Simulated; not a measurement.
# The gap of AlGaAs2 (zincblende [001] superlattice) (Pmm2): a ladder of methods and an error budget

Wanted: the gap of AlGaAs2 (zincblende [001] superlattice) (Pmm2) by functionals, hybrids and G0W0, carried to the basis limit, with what remains uncertain.

Main program and level: unnamed code; density functionals, hybrids, G0W0, plane waves, PAW.

The structure was built from a prototype and need not be the compound's stable phase.

## (1) The starting structure

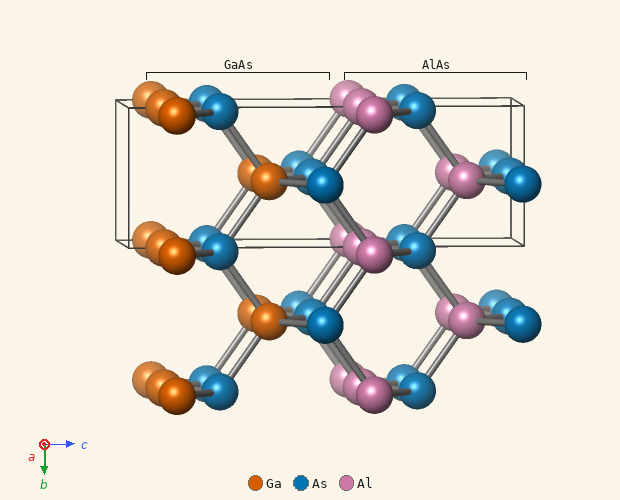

The cell as given, from the side, with the c axis across the page (gallium orange, arsenic blue, aluminium pink). 2×2×1 cells are drawn. Some periodic images of atoms are drawn too.

Coordinates:

```cif
data_structure
_symmetry_space_group_name_H-M 'P-4m2'
_symmetry_Int_Tables_number 115
_cell_length_a 4.0003
_cell_length_b 4.0003
_cell_length_c 11.3145
_cell_angle_alpha 90.000
_cell_angle_beta 90.000
_cell_angle_gamma 90.000
_cell_volume 181.06
loop_
_atom_site_label
_atom_site_type_symbol
_atom_site_symmetry_multiplicity
_atom_site_Wyckoff_symbol
_atom_site_fract_x
_atom_site_fract_y
_atom_site_fract_z
_atom_site_occupancy
Ga1 Ga 2 g 0.50000 0.00000 0.87516 1
As1 As 1 a 0.00000 0.00000 0.00000 1
As2 As 2 f 0.50000 0.50000 0.24969 1
Al1 Al 2 g 0.50000 0.00000 0.37453 1
As3 As 1 d 0.00000 0.00000 0.50000 1
```

The start is a generated structure, not a measured one. The default PAW set here is soft_1. Its files were made with PBE; for other functionals the partial waves and projectors stay those of PBE.

## (2) Relaxing the structure

Gaps follow bond lengths, so the structure is brought to rest first.

This step: DFT, PBEsol, plane waves, PAW.

File input.yaml:

```yaml
crystal:
  lattice:
    - [4.0002798379, 0.0, 0.0]
    - [0.0, 4.0002798379, 0.0]
    - [0.0, 0.0, 11.3145044553]
  atoms:
    - { symbol: Ga, position: [0.0, 0.0, 0.0625784391] }
    - { symbol: As, position: [0.5, 0.0, 0.1874215609] }
    - { symbol: Ga, position: [0.5, 0.5, 0.3122646826] }
    - { symbol: As, position: [0.0, 0.5, 0.4371078043] }
    - { symbol: Al, position: [0.0, 0.0, 0.561950926] }
    - { symbol: As, position: [0.5, 0.0, 0.6871078043] }
    - { symbol: Al, position: [0.5, 0.5, 0.8122646826] }
    - { symbol: As, position: [0.0, 0.5, 0.9374215609] }
kpoints:
  mp_grid: { grid: [6, 6, 2] }
hamiltonian:
  xc: pbesol
  pseudopotentials: { kind: paw, paw: { folder: "./paw" } }
scf:
  occupations: { method: fermi_dirac, width: 0.02 }
relax:
  f_tol: 0.015
  max_steps: 100
  cell: {}
```

On the command line:

```console
dft run input.yaml --threads 3 --pin off --max-ram 92160MiB --backend cuda --events-out ev --progress --plain --runs-dir out --devices 1 --max-vram 13GiB
```

Numbers of over 12 decimals in the logs are rounded to 6 here.

What it wrote:

```text
Warning: <dir> the record states the generating functional pbe (its physics header spells it `PBE`), which answers neither for hamiltonian.xc's functional nor for the pbesol family's — results may be inconsistent (PPs are generated against a specific XC)
Warning: <dir> the record states the generating functional pbe (its physics header spells it `PBE`), which answers neither for hamiltonian.xc's functional nor for the pbesol family's — results may be inconsistent (PPs are generated against a specific XC)
Warning: <dir> the record states the generating functional pbe (its physics header spells it `PBE`), which answers neither for hamiltonian.xc's functional nor for the pbesol family's — results may be inconsistent (PPs are generated against a specific XC)
GPUs: using 1 of 1 available (devices: 1).
Engine: dft, x86_64-unknown-linux-gnu
Pseudopotentials: kind: paw
Pseudopotential: Ga, paw, valence charge 13, recommended cutoff 420 eV (normal), <dir>
Pseudopotential: As, paw, valence charge 15, recommended cutoff 420 eV (normal), <dir>
Pseudopotential: Al, paw, valence charge 3, recommended cutoff 420 eV (normal), <dir>
Functional definition: PBEsol
  exchange = pbesol_x
  correlation = pbesol_c
device memory: the entry about to start is reckoned to put 2.9 GiB on a device that reports 72.1 GiB free (of which the cap on the GPU budget leaves the run 13.0 GiB)
GPU FFT provider: cuFFT
GPU libraries: cuBLAS 13.8.2, cuFFT 12.4.0, cuSOLVER 12.3.4
Crystal: 8 atoms, lattice volume = 181.057 Å³
Basis set: ecut = 420 eV, 3549 PW (Γ), exchange–correlation on 54×54×160 points (8 copies of the dense FFT grid, shifted against one another)
Bands: 56, of which v1, the nominal top of the filled ones, is band 46 counted from 1 (45 counted from 0)
Symmetry: 4 space group operations
Space group: Pmm2 (ITA 25), of the structure as read, at distance tolerance 5.7e-5 Å
k-points: 32 of 72
Non-local potential: Ga, projectors of the file, l = 0: 2, l = 1: 2, l = 2: 3, l = 3: 1
Non-local potential: As, projectors of the file, l = 0: 2, l = 1: 2, l = 2: 3, l = 3: 1
Non-local potential: Al, projectors of the file, l = 0: 2, l = 1: 2, l = 2: 1
PAW form: soft (Blöchl's): semilocal exchange-correlation on the pseudo side does not see the compensation charge
PAW frozen core: Ga, regenerated for the run's functional, and the local potential with it (the file was generated under x = pbe(κ = 0.804, μ = 0.219515), c = pbe(β = 0.066725))
PAW frozen core: As, regenerated for the run's functional, and the local potential with it (the file was generated under x = pbe(κ = 0.804, μ = 0.219515), c = pbe(β = 0.066725))
[...]
SCF converged after 5 iterations
Free energy (F): -27790.597931 eV
Harris-Foulkes:  -27790.597931 eV  (|F-HF|=2.26e-10)
Internal energy: -27790.597931 eV  (E = F + TS)
E sigma→0 (E₀):  -27790.597931 eV
Fermi energy:    7.389089 eV
--- Per-component energies (eV) ---
  E_band       = -1212.012659
  E_kinetic    = 660.962507
  E_local      = -13466.932175  (includes V_loc(G=0)·N_el)
  E_nonlocal   = -1731.575605
  E_hartree    = 7533.130315
  E_xc         = -480.347978
  E_vxc        = -465.743556  (∫ρ·V_xc dr)
  E_paw        = -12702.709655  (= ΣΔE_a)
  E_vpaw       = -1274.984151  (= ΣTr[D̂ρ^β])
  E_aug_tail   = -0.000538  (compensation charges beyond the density's cutoff)
  E_ewald      = -7608.754760
  E_core_change = 5.629957  (= ΣΔE_core)
  E_smearing   = -0.000000  (= −TS)
  E_closure    = 0.000000  (closes the sum)
  Σ components = -27790.597931   (vs F -27790.597931, Δ=0.00e0)
--- Forces (eV/Å), atoms counted from 1 ---
  atom   1  Ga     0.00000000     0.00000000     0.00028835
  atom   2  As    -0.00000000    -0.00000000    -0.00065509
  atom   3  Ga     0.00000000    -0.00000000    -0.00090017
  atom   4  As    -0.00000000     0.00000000    -0.00112645
  atom   5  Al     0.00000000    -0.00000000    -0.00077063
  atom   6  As    -0.00000000     0.00000000    -0.00000306
  atom   7  Al     0.00000000    -0.00000000     0.00120645
  atom   8  As    -0.00000000    -0.00000000     0.00196086
  max |Σ_I F_I| component: 2.53e-7 eV/Å
--- Stress (GPa, compression-positive) ---
       -0.002593       0.000000      -0.000000
        0.000000      -0.004972       0.000000
       -0.000000       0.000000      -0.005128
  P = ⅓ Tr σ = -0.0042 GPa (-0.042 kbar)
--- Band table (eV; the first three rows and the last of 32) ---
  k-point 0: bands = [... 42 lower, 5.3213, 6.8422, 6.8423, 6.8437, 7.9132, 8.1743, 8.6403, 9.1232, ... 6 higher]
  k-point 1: bands = [... 42 lower, 6.1327, 6.1328, 6.3802, 6.3804, 8.2245, 8.5431, 9.0572, 9.1152, ... 6 higher]
  k-point 2: bands = [... 42 lower, 5.4194, 5.4386, 6.2569, 6.7532, 8.5604, 9.0431, 9.5158, 9.7279, ... 6 higher]
  k-point 31: bands = [... 42 lower, 4.0033, 4.0385, 4.0606, 4.0833, 9.0114, 9.2413, 9.3356, 9.5662, ... 6 higher]
--- Relaxed structure (3 steps of the walk, 3 accepted, 1 SCFs on fresh bases) ---
  F+E_penalty+E_count = -27790.59793090 eV   max|allowed force component| = 1.961e-3 eV/Å   (the final SCF, on the basis selected at the relaxed cell)
  cell:  # Å, volume = 182.0281 Å³
    - [4.012100, 0.0, 0.0]
    - [0.0, 4.012177, 0.0]
    - [0.0, 0.0, 11.308020]
  atoms:
    - { symbol: Ga, position: [0.0, 0.0, 0.062645] }
    - { symbol: As, position: [0.500000, 0.0, 0.187275] }
    - { symbol: Ga, position: [0.500000, 0.5, 0.311893] }
    - { symbol: As, position: [0.0, 0.5, 0.436977] }
    - { symbol: Al, position: [0.0, 0.0, 0.561936] }
    - { symbol: As, position: [0.500000, 0.0, 0.687261] }
    - { symbol: Al, position: [0.500000, 0.5, 0.812583] }
    - { symbol: As, position: [0.0, 0.5, 0.937548] }
```

The job ended after 21 s (1 × NVIDIA H100 80GB HBM3 (shared by 6 runs) with 3 threads of AMD EPYC 7R13 (Zen 3), shared host; peak memory 1 GiB; 11 s of CPU time).

Relaxation path:

```
step  energy less that of the first step (eV)  largest force component (eV/Å)  pressure (GPa)  volume (Å³)
   1                                   0.0000                          0.0356            0.38       181.06
   2                                  -0.0014                          0.0064            0.03       181.93
   3                                  -0.0014                          0.0020            0.00       182.03
  4*                                  -0.0016                          0.0020            0.00       182.03
```

Relaxation steps marked * repeat the geometry before them on a plane-wave basis chosen anew for their cell, so energy and pressure can jump there.

The run keeps the 4 symmetry operations that it works with, so distortions that break them were not tested.

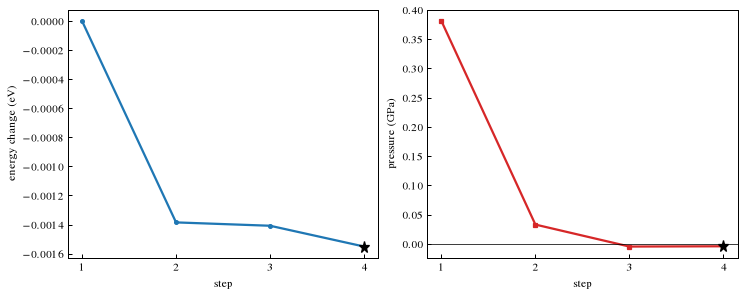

Energy and pressure along the relaxation. Stars mark steps on a basis chosen anew.

| cell as run | before | after | change |
| --- | --- | --- | --- |
| a (Å) | 4.000 | 4.012 | +0.3 % |
| b (Å) | 4.000 | 4.012 | +0.3 % |
| c (Å) | 11.315 | 11.308 | -0.1 % |
| volume (Å³/atom) | 22.63 | 22.75 | +0.5 % |

## (3) PBEsol bands

The cheap functional maps the bands first; the places of the edges decide which points the dearer methods must see.

File input.yaml:

```yaml
crystal:
  lattice:
    - [4.0121004254, 0.0, 0.0]
    - [0.0, 4.0121774824, 0.0]
    - [0.0, 0.0, 11.3080197639]
  atoms:
    - { symbol: Ga, position: [0.0, 0.0, 0.0626448666] }
    - { symbol: As, position: [0.5, 0.0, 0.1872745596] }
    - { symbol: Ga, position: [0.5, 0.5, 0.3118934675] }
    - { symbol: As, position: [0.0, 0.5, 0.4369768512] }
    - { symbol: Al, position: [0.0, 0.0, 0.5619357869] }
    - { symbol: As, position: [0.5, 0.0, 0.6872607466] }
    - { symbol: Al, position: [0.5, 0.5, 0.8125828688] }
    - { symbol: As, position: [0.0, 0.5, 0.9375483135] }
kpoints:
  mp_grid: { grid: [6, 6, 2] }
  band_path:
    path:
      - [[0.0, 0.0, 0.0], [0.5, 0.0, 0.0], [0.5, 0.5, 0.0], [0.0, 0.5, 0.0], [0.0, 0.0, 0.0], [0.0, 0.0, 0.5], [0.5, 0.0, 0.5], [0.5, 0.5, 0.5], [0.0, 0.5, 0.5], [0.0, 0.0, 0.5]]
      - [[0.5, 0.0, 0.0], [0.5, 0.0, 0.5]]
      - [[0.0, 0.5, 0.0], [0.0, 0.5, 0.5]]
      - [[0.5, 0.5, 0.0], [0.5, 0.5, 0.5]]
    npoints: 10
hamiltonian:
  xc: pbesol
  pseudopotentials: { kind: paw, paw: { folder: "./paw" } }
scf:
  occupations: { method: fermi_dirac, width: 0.02 }
  n_extra_bands: 6
output:
  eigenvalues: true
  forces: true
  stress: true
  write_density: true
  write_potential: true
  elf: true
  volumetric_format: npy
```

What it wrote:

```text
Warning: 4 symmetry operations that the atoms keep within the bar at which the run's group was sought (crystal.symmetry.tolerance 1.0e-5, or twice it) were not taken beside the 4 unitary ones that the detection took (of a slab, those that keep its plane). If the more symmetric cell is meant, write the vectors of crystal.lattice to more decimals, or, with the positions in fractional coordinates, give it by lengths and [...]
[...]
GPUs: using 1 of 1 available (devices: 1).
[...]
GPU FFT provider: cuFFT
GPU libraries: cuBLAS 13.8.2, cuFFT 12.4.0, cuSOLVER 12.3.4
Crystal: 8 atoms, lattice volume = 182.028 Å³
Basis set: ecut = 420 eV, 3549 PW (Γ), exchange–correlation on 54×54×160 points (8 copies of the dense FFT grid, shifted against one another)
Bands: 52, of which v1, the nominal top of the filled ones, is band 46 counted from 1 (45 counted from 0)
Symmetry: 4 space group operations
[...]
k-points: 32 of 72
[...]
GPU buffer pool allocated for 58320 grid points (all kernels)
[...]
SCF iter   1: F=—  HF=-27791.211554 eV  |F-HF|=—  |Δ(HF+E_count)|=         —  Δρ=4.16e-2  dr2=2.38e0  ethr=3.10e-3  ⟨swp⟩=6.5  Hψ=6170  notcnv=0
[...]
SCF iter   9: F=-27790.597931 eV  HF=-27790.597931 eV  |F-HF|=2.12e-8  |Δ(HF+E_count)|=   2.35e-7  Δρ=4.86e-6  dr2=2.85e-8  ethr=1.09e-10  ⟨swp⟩=13.0  Hψ=13135  notcnv=0
SCF 1 converged in 9 iterations: F = -27790.597931 eV  dr2 = 2.85e-8
[...]
NSCF: frozen V_eff on 124 k-points
SCF converged after 9 iterations
Free energy (F): -27790.597931 eV
[...]
Internal energy: -27790.597931 eV  (E = F + TS)
E sigma→0 (E₀):  -27790.597931 eV
Fermi energy:    7.389079 eV
[...]
--- Forces (eV/Å), atoms counted from 1 ---
  atom   1  Ga     0.00000000     0.00000000     0.00028395
  atom   2  As     0.00000000    -0.00000000    -0.00065504
  atom   3  Ga     0.00000000    -0.00000000    -0.00089582
  atom   4  As     0.00000000    -0.00000000    -0.00109902
  atom   5  Al     0.00000000    -0.00000000    -0.00076470
  atom   6  As     0.00000000    -0.00000000    -0.00000293
  atom   7  Al     0.00000000     0.00000000     0.00119997
  atom   8  As     0.00000000     0.00000000     0.00193304
  max |Σ_I F_I| component: 5.38e-7 eV/Å
--- Stress (GPa, compression-positive) ---
       -0.002550       0.000000      -0.000000
        0.000000      -0.004929      -0.000000
       -0.000000      -0.000000      -0.005085
  P = ⅓ Tr σ = -0.0042 GPa (-0.042 kbar)
--- Band table (eV; the first three rows and the last of 32) ---
  k-point 0: bands = [... 42 lower, 5.3213, 6.8422, 6.8423, 6.8436, 7.9132, 8.1742, 8.6403, 9.1232, ... 2 higher]
  k-point 1: bands = [... 42 lower, 6.1327, 6.1328, 6.3802, 6.3804, 8.2245, 8.5430, 9.0572, 9.1152, ... 2 higher]
  k-point 2: bands = [... 42 lower, 5.4194, 5.4386, 6.2569, 6.7531, 8.5604, 9.0431, 9.5158, 9.7278, ... 2 higher]
  k-point 31: bands = [... 42 lower, 4.0033, 4.0384, 4.0605, 4.0833, 9.0114, 9.2413, 9.3356, 9.5661, ... 2 higher]
```

The job ended after 17 s (1 × NVIDIA H100 80GB HBM3 (shared by 6 runs) with 3 threads; peak memory 1.1 GiB).

Reading the cycles: dr2 is the Hartree energy of the density residual (eV), the measure of convergence; HF is the Harris–Foulkes estimate of the energy, which meets the free energy F at convergence.

This step gave:

```
pressure             : -0.004188 GPa
filled bands         : 46
gap                  : 1.070 eV
valence top at       : Γ
conduction bottom at : Γ
least direct gap     : 1.070 eV
```

The gap is direct, at Γ.

Electronic bands along the path, in eV, zero at the top of the highest nominally filled band:

| point | band 43 | band 44 | band 45 | band 46 | band 47 | band 48 | band 49 | band 50 |
| --- | --- | --- | --- | --- | --- | --- | --- | --- |
| Γ | -1.52 | 0.00 | 0.00 | 0.00 | 1.07 | 1.33 | 1.80 | 2.28 |
| X | -0.98 | -0.97 | -0.97 | -0.96 | 1.42 | 1.45 | 3.04 | 3.04 |
| S | -2.42 | -2.41 | -2.41 | -2.41 | 1.32 | 1.35 | 1.88 | 1.88 |
| Y | -0.98 | -0.97 | -0.97 | -0.96 | 1.42 | 1.45 | 3.04 | 3.04 |
| Γ | -1.52 | 0.00 | 0.00 | 0.00 | 1.07 | 1.33 | 1.80 | 2.28 |
| Z | -0.71 | -0.71 | -0.46 | -0.46 | 1.38 | 1.70 | 2.21 | 2.27 |
| U | -1.10 | -1.06 | -1.00 | -0.98 | 2.16 | 2.22 | 2.76 | 2.79 |
| R | -2.84 | -2.81 | -2.78 | -2.76 | 2.17 | 2.40 | 2.49 | 2.72 |
| T | -1.10 | -1.06 | -1.00 | -0.98 | 2.16 | 2.22 | 2.76 | 2.79 |
| Z | -0.71 | -0.71 | -0.46 | -0.46 | 1.38 | 1.70 | 2.21 | 2.27 |
| jump to X | -0.98 | -0.97 | -0.97 | -0.96 | 1.42 | 1.45 | 3.04 | 3.04 |
| U | -1.10 | -1.06 | -1.00 | -0.98 | 2.16 | 2.22 | 2.76 | 2.79 |
| jump to Y | -0.98 | -0.97 | -0.97 | -0.96 | 1.42 | 1.45 | 3.04 | 3.04 |
| T | -1.10 | -1.06 | -1.00 | -0.98 | 2.16 | 2.22 | 2.76 | 2.79 |
| jump to S | -2.42 | -2.41 | -2.41 | -2.41 | 1.32 | 1.35 | 1.88 | 1.88 |
| R | -2.84 | -2.81 | -2.78 | -2.76 | 2.17 | 2.40 | 2.49 | 2.72 |

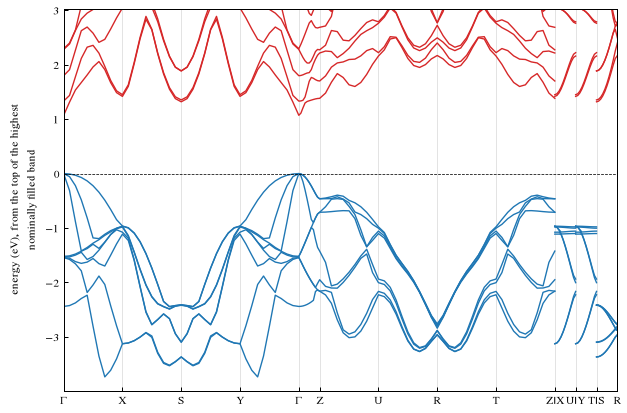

Electronic bands along the path; lines of filled and empty bands in two colours.

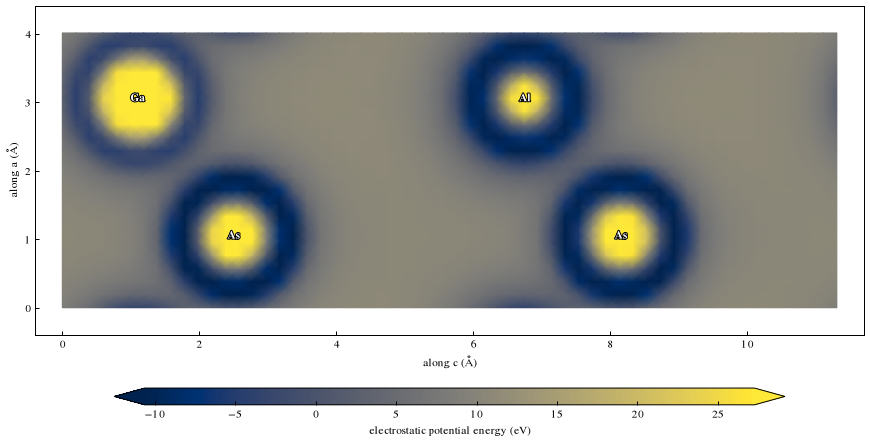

Electrostatic potential energy in the ca plane at fractional y = 0.000, with atoms of Ga and As and Al within 0.2 Å of it. With pseudopotentials it is smooth inside the atoms' cores, unlike the true potential. The map starts off the cell's origin, so that atoms lie inside it.

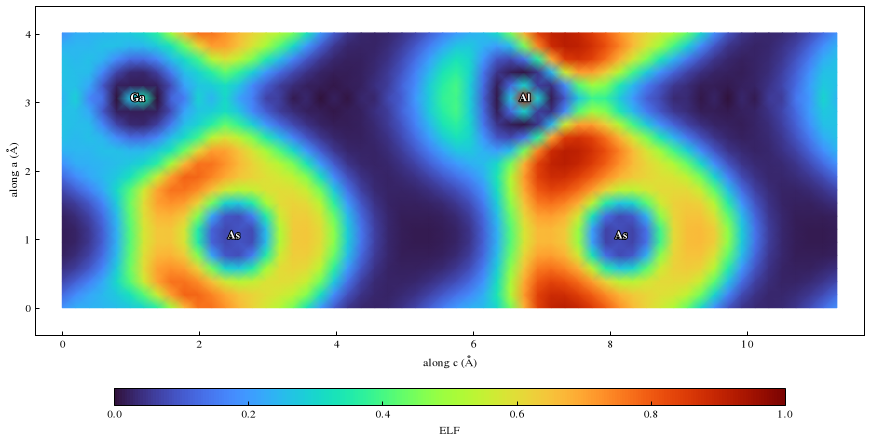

ELF in the ca plane at fractional y = 0.000, with atoms of Ga and As and Al within 0.2 Å of it. It is the smooth field of the valence electrons, not physical close to the nuclei. The map starts off the cell's origin, so that atoms lie inside it.

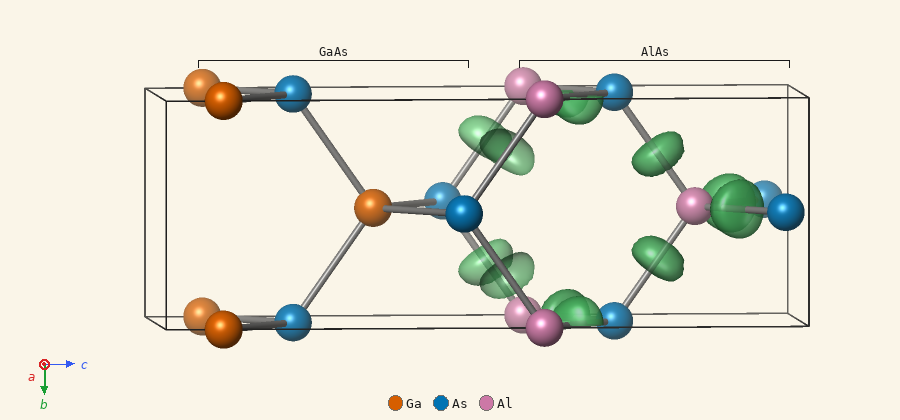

Surface of ELF = 0.84.

## (4) PBEsol+SOC

Spin-orbit coupling can split or shift the edges; a non-collinear run measures by how much.

This step: DFT, PBEsol with spin-orbit coupling, plane waves, PAW.

File input.yaml:

```yaml
crystal:
  lattice:
    - [4.0121004254, 0.0, 0.0]
    - [0.0, 4.0121774824, 0.0]
    - [0.0, 0.0, 11.3080197639]
  atoms:
    - { symbol: Ga, position: [0.0, 0.0, 0.0626448666] }
    - { symbol: As, position: [0.5, 0.0, 0.1872745596] }
    - { symbol: Ga, position: [0.5, 0.5, 0.3118934675] }
    - { symbol: As, position: [0.0, 0.5, 0.4369768512] }
    - { symbol: Al, position: [0.0, 0.0, 0.5619357869] }
    - { symbol: As, position: [0.5, 0.0, 0.6872607466] }
    - { symbol: Al, position: [0.5, 0.5, 0.8125828688] }
    - { symbol: As, position: [0.0, 0.5, 0.9375483135] }
kpoints:
  mp_grid: { grid: [6, 6, 2] }
  band_path:
    path:
      - [0.0, 0.0, 0.0]
      - [0.5, 0.0, 0.0]
      - [0.5, 0.5, 0.0]
      - [0.0, 0.5, 0.0]
      - [0.0, 0.0, 0.5]
      - [0.5, 0.0, 0.5]
      - [0.5, 0.5, 0.5]
      - [0.0, 0.5, 0.5]
    npoints: 1
hamiltonian:
  xc: pbesol
  pseudopotentials: { kind: paw_fr, paw: { folder: "./paw" } }
scf:
  occupations: { method: fermi_dirac, width: 0.02 }
  n_extra_bands: 12
magnetization:
  noncollinear: true
  spin_orbit: true
output:
  eigenvalues: true
  forces: true
  stress: true
```

What it wrote:

```text
[...]
GPUs: using 1 of 1 available (devices: 1).
[...]
non-collinear run that drives no moment, with spin-orbit: no starting moment large enough to seed its density (crystal.atoms[].spin), no starting occupations that ask for one, no magnetisation constraint and no magnetic field, so the semilocal B_xc is pinned to zero
[...]
k-point 0: bands = [... 88 lower, 6.9462, 6.9462, 6.9471, 6.9471, 7.9146, 7.9146, 8.1741, 8.1741, ... 8 higher]
  k-point 1: bands = [... 88 lower, 6.3013, 6.3013, 6.4667, 6.4667, 8.2242, 8.2242, 8.5428, 8.5428, ... 8 higher]
  k-point 2: bands = [... 88 lower, 6.2171, 6.2648, 6.7672, 6.7722, 8.5561, 8.5640, 9.0349, 9.0517, ... 8 higher]
  k-point 31: bands = [... 88 lower, 4.0689, 4.0689, 4.1006, 4.1006, 9.0094, 9.0094, 9.2393, 9.2393, ... 8 higher]
[key lines of the parts left out:]
SCF converged after 9 iterations
Magnetization: |M| = 0.0000 μB,  M = (+0.0000, +0.0000, +0.0000) μB
Free energy (F): -27791.235098 eV
Fermi energy:    7.437576 eV
P = ⅓ Tr σ = -0.0097 GPa (-0.097 kbar)
```

Elapsed: 26 s, on 1 × NVIDIA H100 80GB HBM3 (shared by 6 runs) with 3 threads; peak memory 1.1 GiB; 9.6 s of CPU time.

This step gave:

| Item | Value |
| --- | --- |
| pressure | -0.009731 GPa |
| gap | 0.9674 eV |
| valence top at | Γ |
| conduction bottom at | Γ |
| least direct gap | 0.9674 eV |

The gap stands −0.10 eV against PBEsol.

(Part 1 of 2 ends here.)

[Paths, hosts, dates, memory and timing lines, banners, echoed tables and standing remarks are left out of the program output.]

[Logs are printed without paths, hosts, clocks, repeated set-up lines and the standing remarks that a program may print on its own settings, such as how far it seeks lower states.]

[Runs of the session that timed out or met a known fault of the program may be left out.]

[Cells called generated may have been cut or substituted from an entry of the Crystallography Open Database or the Materials Project.]

[Hosts, paths, dates, database ids (printed as entryN), source tags and the programs' standing remarks are cut or masked in the printed files.]
